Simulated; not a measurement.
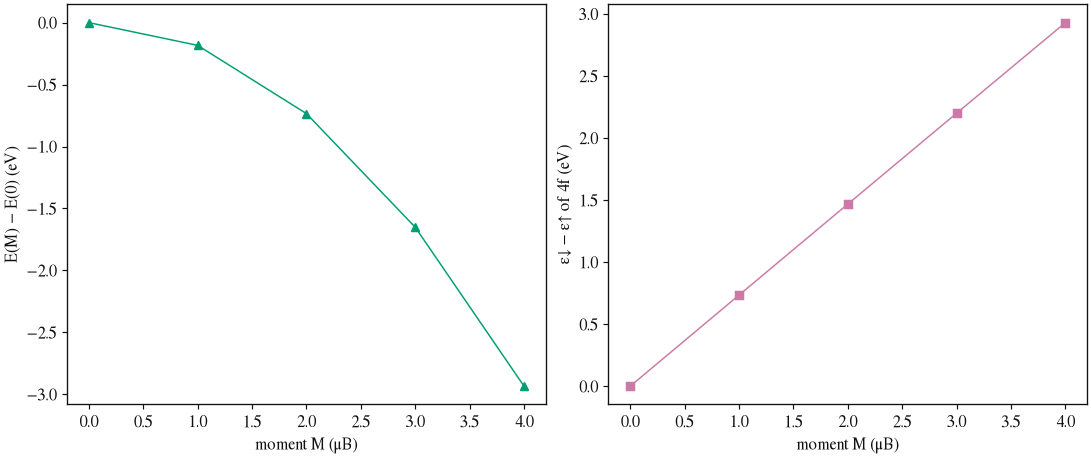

For Dy²⁺ in [Xe] 4f10, the spin moment of the 4f shell is fixed at a series of values. Theory: scalar-relativistic Kohn-Sham, PBE, spin-polarised, spherical densities, finite nucleus (computed with the in-house radial solver). The plot shows the energy and the exchange splitting.

What is the spin-polarisation energy, and which exchange integral follows?

The energy falls with the moment, to −2.94 eV at M = 4 μB, the largest moment run, in line with Hund's first rule (at fractional spins the functional's fractional-spin error adds to the fall). A fit E = −I M²/4 gives an exchange integral I of about 0.73 eV, and the exchange splitting grows nearly in proportion to M, to 2.93 eV (0.73 eV per μB).

Timing: 5 timed runs behind this took 0.25 to 0.26 s of wall time each (median 0.26 s), on one thread (processor not recorded).
